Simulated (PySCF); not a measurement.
**GaH2Br: excited-state calculation**

System: GaH2Br.
Method: ADC(2)/pob-TZVP, RHF (PySCF 2.14.0).

The geometry was optimised with SOGGA11/cc-pV(D+d)Z.

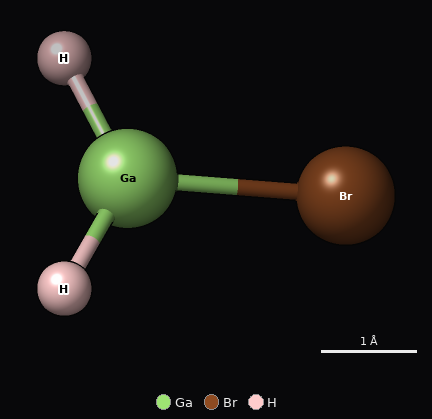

Fig. 1: The structure (ball-and-stick view, seen at a tilt). Sticks mark near contacts.

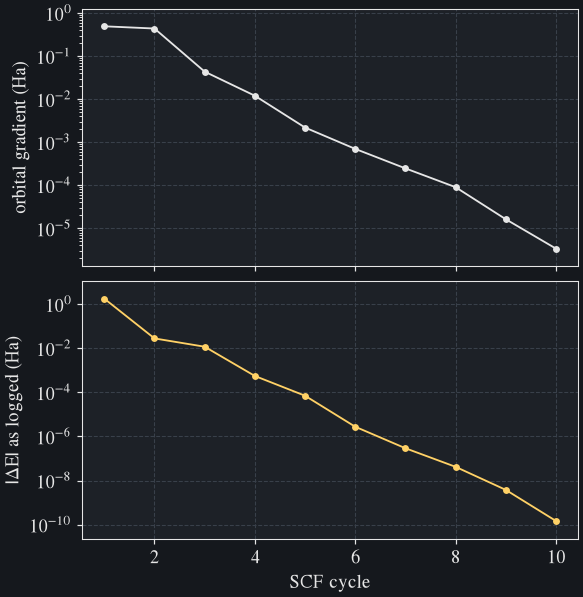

Fig. 2: Convergence of the self-consistent field: orbital gradient and size of the energy change against the SCF cycle. The residual falls at every step.

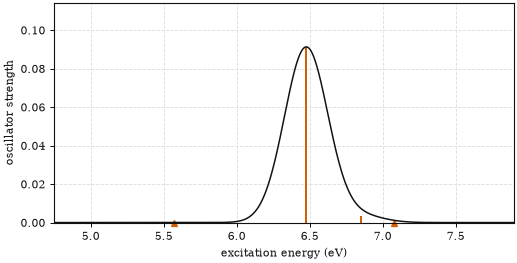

Fig. 3: Computed excitations as sticks (degenerate states added up, dark ones marked on the axis), with a Gaussian envelope of 0.35 eV full width at half maximum, scaled to the tallest. Of the 4 states the lowest lies at 5.57 eV (f = 0.000); the strongest line is at 6.48 eV, or 191 nm (f = 0.091).

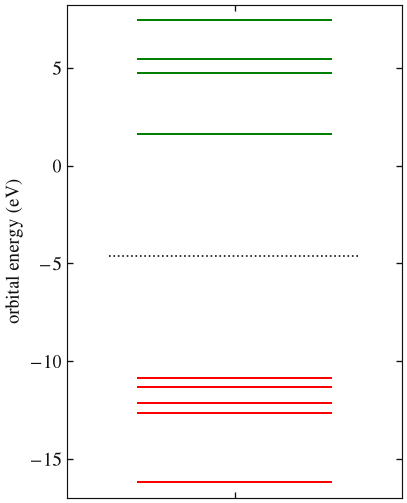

Fig. 4: Orbital energies near the frontier (SCF reference); the dotted line parts filled from empty levels, and levels within 0.02 eV of each other stand side by side. Highest filled −10.84 eV, lowest empty 1.64 eV, 12.48 eV apart.

The input that produced these results follows, with the program's output.

## The input (job.py)
```python
from pyscf import gto, adc

mol = gto.Mole()
mol.atom = [
    ('Ga', (-0.190535, 0.037458, -0.144391)),
    ('Br', (1.834277, -0.210628, 0.963760)),
    ('H', (-1.322535, -0.978652, 0.288692)),
    ('H', (-0.230739, 1.197340, -1.218906)),
]
mol.verbose = 4
mol.max_memory = 1860
mol.basis = 'pob-tzvp'
mol.build()

myscf = mol.RHF()
myscf.kernel()

myadc = adc.ADC(myscf)
myadc.method = 'adc(2)'

myadc.method_type = 'ee'
e, vec, osc, x = myadc.kernel(nroots=4)

roots = e * 27.211386
print('root  energy (eV)  strength')
for i, (w, f) in enumerate(zip(roots, osc), 1):
    print('%3d %10.4f %10.5f' % (i, w, f))
```

Launch command:
```bash
OMP_NUM_THREADS=1 python job.py
```

## Output
```
PySCF version 2.14.0

[INPUT] num. atoms = 4
[INPUT] num. electrons = 68
[INPUT] charge = 0
[INPUT] spin (= nelec alpha-beta = 2S) = 0
[INPUT] symmetry False subgroup None
[INPUT] Mole.unit = angstrom
[INPUT] Symbol           X                Y                Z      unit          X                Y                Z       unit  Magmom
[INPUT]  1 Ga    -0.190535000000   0.037458000000  -0.144391000000 AA   -0.360058967144   0.070785361174  -0.272859444852 Bohr   0.0
[INPUT]  2 Br     1.834277000000  -0.210628000000   0.963760000000 AA    3.466281166589  -0.398029234165   1.821242449811 Bohr   0.0
[INPUT]  3 H     -1.322535000000  -0.978652000000   0.288692000000 AA   -2.499228940152  -1.849384251258   0.545548814353 Bohr   0.0
[INPUT]  4 H     -0.230739000000   1.197340000000  -1.218906000000 AA   -0.436033516256   2.262644677987  -2.303398511589 Bohr   0.0

nuclear repulsion = 279.41262184496
number of shells = 38
number of NR pGTOs = 205
number of NR cGTOs = 94
basis = pob-tzvp
ecp = {}

******** <class 'pyscf.scf.hf.RHF'> ********
method = RHF
initial guess = minao
damping factor = 0
level_shift factor = 0
DIIS = <class 'pyscf.scf.diis.CDIIS'>
diis_start_cycle = 1
diis_space = 8
diis_damp = 0
SCF conv_tol = 1e-09
SCF conv_tol_grad = None
SCF max_cycles = 50
direct_scf = True
direct_scf_tol = 1e-13
Set gradient conv threshold to 3.16228e-05
Initial guess from minao.
init E= -4495.02004638055
  HOMO = -0.321882534534328  LUMO = 0.0288467466053763  gap/eV = 9.54383
cycle= 1 E= -4496.79186459663  delta_E= -1.77  |g|= 0.491  |ddm|=  3.6
  HOMO = -0.380464218457716  LUMO = 0.0300238342885741  gap/eV = 11.16995
cycle= 2 E= -4496.8196846553  delta_E= -0.0278  |g|= 0.436  |ddm|= 0.549
  HOMO = -0.392069613764304  LUMO = 0.0519480857426178  gap/eV = 12.08234
cycle= 3 E= -4496.83140854488  delta_E= -0.0117  |g|= 0.0435  |ddm|= 0.153
  HOMO = -0.398548268201987  LUMO = 0.061133178442855  gap/eV = 12.50857
cycle= 4 E= -4496.83196094814  delta_E= -0.000552  |g|= 0.012  |ddm|= 0.0704
  HOMO = -0.398405962591744  LUMO = 0.0603175503913409  gap/eV = 12.48250
cycle= 5 E= -4496.83203100061  delta_E= -7.01e-05  |g|= 0.00219  |ddm|= 0.0253
  HOMO = -0.398344588211415  LUMO = 0.060375141117369  gap/eV = 12.48240
cycle= 6 E= -4496.83203374789  delta_E= -2.75e-06  |g|= 0.0007  |ddm|= 0.00519
  HOMO = -0.398390277971394  LUMO = 0.060275460610157  gap/eV = 12.48093
cycle= 7 E= -4496.83203403885  delta_E= -2.91e-07  |g|= 0.000247  |ddm|= 0.00131
  HOMO = -0.398435826825448  LUMO = 0.0603020680953108  gap/eV = 12.48289
cycle= 8 E= -4496.83203408063  delta_E= -4.18e-08  |g|= 9.04e-05  |ddm|= 0.000561
  HOMO = -0.398425581880307  LUMO = 0.0603064597568999  gap/eV = 12.48273
cycle= 9 E= -4496.8320340844  delta_E= -3.77e-09  |g|= 1.63e-05  |ddm|= 0.000177
  HOMO = -0.39842852080608  LUMO = 0.0603058736342454  gap/eV = 12.48280
cycle= 10 E= -4496.83203408455  delta_E= -1.47e-10  |g|= 3.39e-06  |ddm|= 3.45e-05
  HOMO = -0.398428011199632  LUMO = 0.0603056631919134  gap/eV = 12.48278
Extra cycle  E= -4496.83203408454  delta_E= 5.46e-12  |g|= 1.6e-06  |ddm|= 5.69e-06
converged SCF energy = -4496.83203408454

******** <class 'pyscf.adc.radc.RADC'> ********
******** ADC Orbital Information ********
Number of Frozen Occupied Orbitals: 0
Number of Frozen Virtual Orbitals: 0
Number of Active Occupied Orbitals: 34
Number of Active Virtual Orbitals: 60
*****************************************
Reference correlation energy (doubles): -0.91280999
MP2 correlation energy of reference state (a.u.) = -0.91280999

******** <class 'pyscf.adc.radc_ee.RADCEE'> ********
max_space = 12
max_cycle = 50
conv_tol = 1e-08

*************************************************************
        ADC calculation summary (singlet states only)
*************************************************************
adc(2) root 0  |  Energy (Eh) =   0.2047086027  |  Energy (eV) =   5.57040481  |  Osc. strength = 0.00000000  |  conv = True
adc(2) root 1  |  Energy (Eh) =   0.2379936650  |  Energy (eV) =   6.47613749  |  Osc. strength = 0.09128219  |  conv = True
adc(2) root 2  |  Energy (Eh) =   0.2518701035  |  Energy (eV) =   6.85373461  |  Osc. strength = 0.00352746  |  conv = True
adc(2) root 3  |  Energy (Eh) =   0.2600375370  |  Energy (eV) =   7.07598180  |  Osc. strength = 0.00000000  |  conv = True
root  energy (eV)  strength
  1     5.5704    0.00000
  2     6.4761    0.09128
  3     6.8537    0.00353
  4     7.0760    0.00000
```

## Summary

| quantity | value |
| --- | --- |
| outcome | converged |
| SCF energy | −4496.832034 hartree |
| correlation energy | −0.912810 hartree |
| basis functions | 94 |
| HOMO of the SCF reference | −10.84 eV |
| LUMO of the SCF reference | 1.64 eV |
| lowest excitation | 5.57 eV |
| hardware | 1 thread of Arm Neoverse V2, 24 GiB of memory available, shared host |
| wall time | 2.2 min |
| peak memory | 1.5 GiB |
